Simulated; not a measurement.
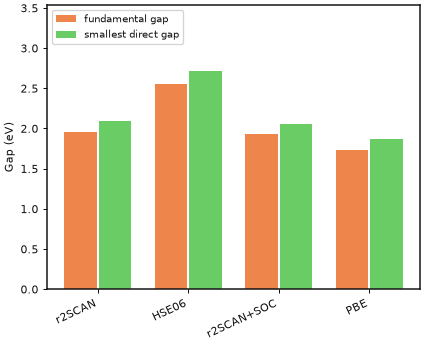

Gaps of PtS₂ (slab), 3 atoms in the cell, 1T monolayer type, uniaxial (x) strain +2.0%, at several levels of theory on one cell (plane waves and PAW; edges over the mesh and the special points).

How does the gap depend on the level, and does its kind change?

Answer. In rising order: PBE 1.73 eV, r2SCAN+SOC 1.93 eV, r2SCAN 1.95 eV and HSE06 2.55 eV. It is indirect at every level.

Cost: 4 timed runs behind this took 8 to 24 s of wall time each, on 2 threads of AMD EPYC 7R13 (Zen 3), plus one NVIDIA H100 GPU for 2 of the runs. Shared hosts; development build.
